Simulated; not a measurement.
# Zr(0001) / 5.0 Å vacuum / Zr(0001): how fine must the k-mesh be?

A convergence test of the meshes for Zr(0001) / 5.0 Å vacuum / Zr(0001).

Program: an electronic-structure code. Level of theory: plane-wave DFT, PBE, PAW files; density and current solved under bias between two reservoirs (Landauer), atoms on ideal sites; PAW set soft_1. Results are calculated unless marked as measured.

## 1. Set-up

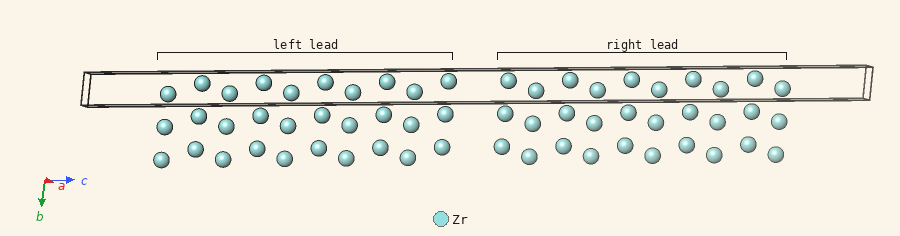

Start, viewed from the side, with the c axis across the page; zirconium light teal. 1×3×1 cells are drawn.

The cell holds 20 atoms: 20 Zr. Its edges and angles: a = 3.232 Å, b = 3.232 Å, c = 65.323 Å, α = 90.0°, β = 90.0°, γ = 120.0°. It derives from Zr. Regions: left lead, 10 atoms (10 Zr); right lead, 10 atoms (10 Zr). Vacuum lies along c.

## 2. Transmission mesh of span 12 Å

This rung takes 4×4 points for the density and 6×6 for the transmission; the ladder names a rung by the width, 12 Å, that the transmission's count times the spacing of lattice rows has to reach. The coarsest rung comes first, to see how wrong a quick look can be.

Contents of input.yaml:

```yaml
crystal:
  lattice:
    - [3.232, 0.0, 0.0]
    - [-1.616, 2.798994105, 0.0]
    - [0.0, 0.0, 65.323]
  atoms:
    - { symbol: Zr, position: [0.3333333333, 0.6666666667, 0.1071598059] }
    - { symbol: Zr, position: [0.6666666667, 0.3333333333, 0.1465563431] }
    - { symbol: Zr, position: [0.3333333333, 0.6666666667, 0.1859528803] }
    - { symbol: Zr, position: [0.6666666667, 0.3333333333, 0.2253494175] }
    - { symbol: Zr, position: [0.3333333333, 0.6666666667, 0.2647459547] }
    - { symbol: Zr, position: [0.6666666667, 0.3333333333, 0.3041424919] }
    - { symbol: Zr, position: [0.3333333333, 0.6666666667, 0.3435390291] }
    - { symbol: Zr, position: [0.6666666667, 0.3333333333, 0.3829355663] }
    - { symbol: Zr, position: [0.3333333333, 0.6666666667, 0.4223321035] }
    - { symbol: Zr, position: [0.6666666667, 0.3333333333, 0.4617286408] }
    - { symbol: Zr, position: [0.6666666667, 0.3333333333, 0.5382713592] }
    - { symbol: Zr, position: [0.3333333333, 0.6666666667, 0.5776678965] }
    - { symbol: Zr, position: [0.6666666667, 0.3333333333, 0.6170644337] }
    - { symbol: Zr, position: [0.3333333333, 0.6666666667, 0.6564609709] }
    - { symbol: Zr, position: [0.6666666667, 0.3333333333, 0.6958575081] }
    - { symbol: Zr, position: [0.3333333333, 0.6666666667, 0.7352540453] }
    - { symbol: Zr, position: [0.6666666667, 0.3333333333, 0.7746505825] }
    - { symbol: Zr, position: [0.3333333333, 0.6666666667, 0.8140471197] }
    - { symbol: Zr, position: [0.6666666667, 0.3333333333, 0.8534436569] }
    - { symbol: Zr, position: [0.3333333333, 0.6666666667, 0.8928401941] }
kpoints:
  mp_grid: { grid: [4, 4, 1] }
hamiltonian:
  xc: pbe
  pseudopotentials: { kind: paw, paw: { folder: soft_1 } }
scf:
  occupations: { method: fermi_dirac, width: 0.1 }
  max_iter: 80
output:
  current_voltage:
    leads: [[4, 6], [14, 16]]
    bias: [0.5]
    kmesh: [6, 6]
    de: 0.036
    electrode_ends: [9, 10]
  write_potential: true
  write_density: true
  volumetric_format: npy
```

Command:

```console
dft run input.yaml --threads 4 --pin off --max-ram 15360MiB --backend cpu --events-out ev --progress --plain --runs-dir out
```

Numbers of over 12 decimals in the logs are rounded to 6 here.

Log:

```text
Engine: dft, aarch64-unknown-linux-gnu
Pseudopotentials: kind: paw
Pseudopotential: Zr, paw, valence charge 12, recommended cutoff 420 eV (normal), soft_1/Zr.paw
Functional definition: PBE
  parameter kappa = 0.804
  parameter beta = 0.066725
  exchange = pbe_x(kappa = kappa, mu = beta*pi^2/3)
  correlation = pbe_c(beta = beta)
Crystal: 20 atoms, lattice volume = 590.935 Å³
Basis set: ecut = 420 eV, 11763 PW (Γ)
Bands: 144, of which v1, the nominal top of the filled ones, is band 120 counted from 1 (119 counted from 0)
Symmetry: 12 space group operations
Space group: P-6m2 (ITA 187), of the structure as read, at distance tolerance 8.4e-5 Å
k-points: 4 of 16 (time reversal used)
Non-local potential: Zr, projectors of the file, l = 0: 3, l = 1: 2, l = 2: 2, l = 3: 1
PAW form: soft (Blöchl's): semilocal exchange-correlation on the pseudo side does not see the compensation charge
PAW one-centre angular grid: Zr, 590 points (default); XC on 64 Gauss nodes
Initial density: superposition of atomic densities (neutral atoms: chi_scale 0, normalization atom)
Initial wavefunctions: pseudopotential atomic-orbital guess
Functional: x = pbe(κ = 0.804, μ = 0.219515), c = pbe(β = 0.066725)
SCF iter   1: F=—  HF=-83681.277719 eV  |F-HF|=—  |Δ(HF+E_count)|=         —  Δρ=3.62e-2  dr2=2.98e2  ethr=3.10e-3  ⟨swp⟩=14.5  Hψ=2781  notcnv=0
preconditioner: auto → LDOS  [metal: Δε(μ)=0.050 eV  Ē_g=2.640 eV  σ=0.100 eV  W_gap=0.12  n_scr=138 (ndim 8)  ℏωp=13.7 eV  f_vac=0.158  D(μ)=24.48/eV (n_scr^D=254)  β→1.0]
SCF iter   2: F=—  HF=-83692.079561 eV  |F-HF|=—  |Δ(HF+E_count)|=    1.08e1  Δρ=5.86e-2  dr2=1.74e3  ethr=3.10e-3  ⟨swp⟩=13.0  Hψ=4346  notcnv=0  defer=1  recentre
SCF iter   3: F=—  HF=-83675.777462 eV  |F-HF|=—  |Δ(HF+E_count)|=    1.63e1  Δρ=2.14e-2  dr2=1.21e2  ethr=3.10e-3  ⟨swp⟩=12.0  Hψ=3562  notcnv=0  defer=1
SCF iter   4: F=—  HF=-83674.252110 eV  |F-HF|=—  |Δ(HF+E_count)|=    1.53e0  Δρ=9.95e-3  dr2=3.56e1  ethr=3.10e-3  ⟨swp⟩=6.0  Hψ=1252  notcnv=0  defer=5
SCF iter   5: F=—  HF=-83674.123431 eV  |F-HF|=—  |Δ(HF+E_count)|=   1.29e-1  Δρ=7.42e-3  dr2=2.73e1  ethr=3.10e-3  ⟨swp⟩=1.8  Hψ=652  notcnv=0
SCF iter   6: F=—  HF=-83673.986439 eV  |F-HF|=—  |Δ(HF+E_count)|=   1.37e-1  Δρ=3.08e-3  dr2=5.52e0  ethr=3.10e-3  ⟨swp⟩=1.2  Hψ=578  notcnv=0
SCF iter   7: F=—  HF=-83673.940830 eV  |F-HF|=—  |Δ(HF+E_count)|=   4.56e-2  Δρ=1.24e-3  dr2=7.03e-1  ethr=2.30e-3  ⟨swp⟩=1.0  Hψ=576  notcnv=0
SCF iter   8: F=—  HF=-83673.921644 eV  |F-HF|=—  |Δ(HF+E_count)|=   1.92e-2  Δρ=7.36e-4  dr2=2.77e-1  ethr=2.93e-4  ⟨swp⟩=3.5  Hψ=760  notcnv=0
SCF iter   9: F=—  HF=-83673.919160 eV  |F-HF|=—  |Δ(HF+E_count)|=   2.48e-3  Δρ=3.91e-4  dr2=2.10e-2  ethr=1.15e-4  ⟨swp⟩=2.0  Hψ=702  notcnv=0
SCF iter  10: F=—  HF=-83673.918761 eV  |F-HF|=—  |Δ(HF+E_count)|=   3.99e-4  Δρ=1.05e-4  dr2=3.84e-3  ethr=8.73e-6  ⟨swp⟩=3.0  Hψ=769  notcnv=0
SCF iter  11: F=—  HF=-83673.918758 eV  |F-HF|=—  |Δ(HF+E_count)|=   3.29e-6  Δρ=3.78e-5  dr2=4.61e-4  ethr=1.60e-6  ⟨swp⟩=3.5  Hψ=799  notcnv=0
SCF iter  12: F=—  HF=-83673.918758 eV  |F-HF|=—  |Δ(HF+E_count)|=   5.35e-7  Δρ=1.34e-5  dr2=3.72e-5  ethr=1.92e-7  ⟨swp⟩=14.0  Hψ=2160  notcnv=1
SCF iter  13: F=—  HF=-83673.918307 eV  |F-HF|=—  |Δ(HF+E_count)|=   4.51e-4  Δρ=3.85e-6  dr2=2.17e-6  ethr=1.55e-8  ⟨swp⟩=9.2  Hψ=1282  notcnv=0
SCF iter  14: F=-83673.918307 eV  HF=-83673.918307 eV  |F-HF|=2.65e-8  |Δ(HF+E_count)|=   4.45e-7  Δρ=1.39e-6  dr2=4.14e-8  ethr=4.17e-11  ⟨swp⟩=35.8  Hψ=3253  notcnv=0
SCF 1 converged in 14 iterations: F = -83673.918307 eV  dr2 = 4.14e-8
  greatest PAW one-centre occupation: 0.997 electrons in one spin orbital (limit 2), on the Zr atom at site 17 (counted from 0), in its partial waves of l = 0
bias +0 V, iteration  1: dr2 2.32e-2 eV, mean Fermi level 10.1228 eV
bias +0 V, iteration  2: dr2 9.85e-4 eV, mean Fermi level 10.1226 eV
bias +0 V, iteration  3: dr2 1.14e-4 eV, mean Fermi level 10.1240 eV
bias +0 V, iteration  4: dr2 1.07e-5 eV, mean Fermi level 10.1242 eV
bias +0 V, iteration  5: dr2 5.68e-7 eV, mean Fermi level 10.1242 eV
bias +0 V, iteration  6: dr2 9.74e-8 eV, mean Fermi level 10.1242 eV
bias +0.5 V, iteration  1: dr2 4.47e2 eV, mean Fermi level 10.1019 eV
bias +0.5 V, iteration  2: dr2 2.34e0 eV, mean Fermi level 10.1260 eV
bias +0.5 V, iteration  3: dr2 1.47e-1 eV, mean Fermi level 10.1228 eV
bias +0.5 V, iteration  4: dr2 8.59e-3 eV, mean Fermi level 10.1227 eV
bias +0.5 V, iteration  5: dr2 2.66e-4 eV, mean Fermi level 10.1232 eV
bias +0.5 V, iteration  6: dr2 1.79e-4 eV, mean Fermi level 10.1233 eV
bias +0.5 V, iteration  7: dr2 1.01e-5 eV, mean Fermi level 10.1234 eV
bias +0.5 V, iteration  8: dr2 4.16e-7 eV, mean Fermi level 10.1235 eV
bias +0.5 V, iteration  9: dr2 5.91e-8 eV, mean Fermi level 10.1235 eV
transmission: 30 of 273 steps passed
transmission: 61 of 273 steps passed
[...]
transmission: 273 of 273 steps passed
WARN: The output density's exchange-correlation potential varies sharply where the density is thin. Do not read a vacuum level from v_tot or v_xc, or from such a field of the output density. On a cell that repeats whose density bears no net charge and no dipole along the vacuum's axis use v_es (v_loc + v_h of the components); under efield.dipole_correction with no amplitude use v_es + v_field, which holds any externa [...]
SCF converged after 14 iterations
Free energy (F): -83673.918307 eV
Harris-Foulkes:  -83673.918307 eV  (|F-HF|=2.65e-8)
Internal energy: -83673.118012 eV  (E = F + TS)
E sigma→0 (E₀):  -83673.518160 eV
Entropy (-TS):   -0.800295 eV (-40.015 meV/atom)
Fermi energy:    10.124906 eV
--- Per-component energies (eV) ---
  E_band       = -2849.600109
  E_kinetic    = 6302.519060
  E_local      = -173613.634214  (includes V_loc(G=0)·N_el)
  E_nonlocal   = 1501.744899
  E_hartree    = 84243.410160
  E_xc         = -3084.105132
  E_vxc        = -3642.913162  (∫ρ·V_xc dr)
  E_paw        = -59277.231361  (= ΣΔE_a)
  E_vpaw       = -1884.091161  (= ΣTr[D̂ρ^β])
  E_aug_tail   = -0.000503  (compensation charges beyond the density's cutoff)
  E_ewald      = 60254.179080
  E_smearing   = -0.800295  (= −TS)
  E_closure    = -0.000000  (closes the sum)
  Σ components = -83673.918307   (vs F -83673.918307, Δ=0.00e0)
--- Band table (eV) ---
  k-point 0: bands = [... 116 lower, 10.9003, 10.9102, 10.9102, 10.9103, 10.9103, 10.9306, 10.9842, 10.9842, ... 20 higher]
  k-point 1: bands = [... 116 lower, 9.7874, 9.8026, 9.9730, 10.1117, 10.1143, 10.2500, 10.3975, 10.4477, ... 20 higher]
  k-point 2: bands = [... 116 lower, 9.6572, 9.6780, 10.4190, 10.5288, 10.5921, 10.6934, 10.7991, 10.7993, ... 20 higher]
  k-point 3: bands = [... 116 lower, 9.6825, 9.7535, 9.7835, 9.8238, 9.8586, 9.9598, 10.1242, 10.1742, ... 20 higher]
--- Current–voltage curve ---
  leads      : [4, 6] from 7.00 to 30.16 and [14, 16] from 35.16 to 58.32 Å, reservoirs outside 21.74 and 43.58
  electrodes : end at 30.16 and 35.16 Å
  density    : 293 bands, filled at a thermal energy of 1.000e-1 eV; current at 300 K
  bias (V)   current (A)   every other point   every other energy   edges, levels   drop (V)   electrons moved   misfit (meV)   iterations
        +0      0.0000e0            0.0000e0             0.0000e0        0.0000e0     +0.000            0.00e0           71.1   6
      +0.5     1.3753e-6           1.5606e-8            1.4769e-6       2.4911e-7     +0.362          -1.13e-4          142.1   9
  At 0 V the conductance is 5.2450e-6 S, 5.7979e13 S/m².
  At 0.5 V, more electrons lie in bound states, which couple to no lead and are filled by their side, than have moved since 0 V: before a thin film that holds them the field can be low. See output.current_voltage.electrode_ends.
```

Wall time 2.9 min (4 threads of Arm Neoverse V1, shared host); peak memory 3.2 GiB.

In the SCF lines HF is the Harris–Foulkes energy and dr2 the Hartree energy of the density residual, in eV; the loop may stop once dr2 is under the threshold and the program's other checks hold. Hψ counts applications of the Hamiltonian.

The run finished; it serves as a test, and its numbers are not taken as the result.

## 3. Transmission mesh of span 25 Å

This rung takes 7×7 points for the density and 10×10 for the transmission; the ladder names a rung by the width, 25 Å, that the transmission's count times the spacing of lattice rows has to reach.

Edit input.yaml of step 2 so:

```diff
@@ -27,3 +27,3 @@
 kpoints:
-  mp_grid: { grid: [4, 4, 1] }
+  mp_grid: { grid: [7, 7, 1] }
 hamiltonian:
@@ -38,3 +38,3 @@
     bias: [0.5]
-    kmesh: [6, 6]
+    kmesh: [10, 10]
     de: 0.036
```

Log:

```text
[...]
Crystal: 20 atoms, lattice volume = 590.935 Å³
Basis set: ecut = 420 eV, 11763 PW (Γ)
Bands: 144, of which v1, the nominal top of the filled ones, is band 120 counted from 1 (119 counted from 0)
Symmetry: 12 space group operations
[...]
k-points: 8 of 49 (time reversal used)
[...]
SCF iter   1: F=—  HF=-83681.124058 eV  |F-HF|=—  |Δ(HF+E_count)|=         —  Δρ=3.54e-2  dr2=3.17e2  ethr=3.10e-3  ⟨swp⟩=10.6  Hψ=5124  notcnv=0
[...]
SCF iter  14: F=-83673.992800 eV  HF=-83673.992800 eV  |F-HF|=3.00e-9  |Δ(HF+E_count)|=  8.15e-10  Δρ=3.02e-7  dr2=5.19e-9  ethr=4.17e-11  ⟨swp⟩=1.9  Hψ=1268  notcnv=0
SCF 1 converged in 14 iterations: F = -83673.992800 eV  dr2 = 5.19e-9
[...]
bias +0 V, iteration  1: dr2 1.55e-1 eV, mean Fermi level 10.1933 eV
bias +0 V, iteration  2: dr2 1.39e-3 eV, mean Fermi level 10.1932 eV
bias +0 V, iteration  3: dr2 1.20e-4 eV, mean Fermi level 10.1954 eV
bias +0 V, iteration  4: dr2 7.95e-6 eV, mean Fermi level 10.1953 eV
bias +0 V, iteration  5: dr2 1.20e-6 eV, mean Fermi level 10.1953 eV
bias +0 V, iteration  6: dr2 9.07e-8 eV, mean Fermi level 10.1954 eV
bias +0.5 V, iteration  1: dr2 4.82e2 eV, mean Fermi level 10.1492 eV
bias +0.5 V, iteration  2: dr2 3.28e1 eV, mean Fermi level 10.1925 eV
bias +0.5 V, iteration  3: dr2 5.73e0 eV, mean Fermi level 10.1929 eV
bias +0.5 V, iteration  4: dr2 4.61e-2 eV, mean Fermi level 10.1952 eV
bias +0.5 V, iteration  5: dr2 6.13e-3 eV, mean Fermi level 10.1957 eV
bias +0.5 V, iteration  6: dr2 5.95e-4 eV, mean Fermi level 10.1959 eV
bias +0.5 V, iteration  7: dr2 2.05e-4 eV, mean Fermi level 10.1958 eV
bias +0.5 V, iteration  8: dr2 8.75e-6 eV, mean Fermi level 10.1959 eV
bias +0.5 V, iteration  9: dr2 2.54e-6 eV, mean Fermi level 10.1959 eV
bias +0.5 V, iteration 10: dr2 2.76e-7 eV, mean Fermi level 10.1959 eV
bias +0.5 V, iteration 11: dr2 2.11e-8 eV, mean Fermi level 10.1959 eV
transmission: 61 of 546 steps passed
transmission: 116 of 546 steps passed
[...]
transmission: 546 of 546 steps passed
[...]
SCF converged after 14 iterations
Free energy (F): -83673.992800 eV
[...]
Internal energy: -83673.083496 eV  (E = F + TS)
E sigma→0 (E₀):  -83673.538148 eV
Entropy (-TS):   -0.909304 eV (-45.465 meV/atom)
Fermi energy:    10.198350 eV
[...]
--- Band table (eV; the first three rows and the last of 8) ---
  k-point 0: bands = [... 116 lower, 10.8948, 10.9033, 10.9033, 10.9034, 10.9034, 10.9333, 10.9766, 10.9766, ... 20 higher]
  k-point 1: bands = [... 116 lower, 10.3169, 10.3452, 10.3667, 10.4675, 10.4722, 10.5360, 10.5389, 10.6714, ... 20 higher]
  k-point 2: bands = [... 116 lower, 9.7329, 9.7335, 9.9662, 10.1429, 10.1432, 10.3155, 10.4545, 10.4774, ... 20 higher]
  k-point 7: bands = [... 116 lower, 9.5338, 9.5547, 9.9484, 9.9697, 10.0472, 10.0603, 10.0603, 10.1118, ... 20 higher]
--- Current–voltage curve ---
[...]
electrodes : end at 30.16 and 35.16 Å
  density    : 280 bands, filled at a thermal energy of 1.000e-1 eV; current at 300 K
[...]
At 0 V the conductance is 1.2571e-5 S, 1.3897e14 S/m².
```

Wall time 5.3 min (4 threads); peak memory 3.6 GiB; 20 min of CPU time.

The run finished; it serves as a test, and its numbers are not taken as the result.

(Continued in part 2 of 2.)

[Logs are printed without paths, hosts, clocks, repeated set-up lines and the standing remarks that a program may print on its own settings, such as how far it seeks lower states.]

[Hosts, paths, dates, database ids (printed as entryN), source tags and the programs' standing remarks are cut or masked in the printed files.]
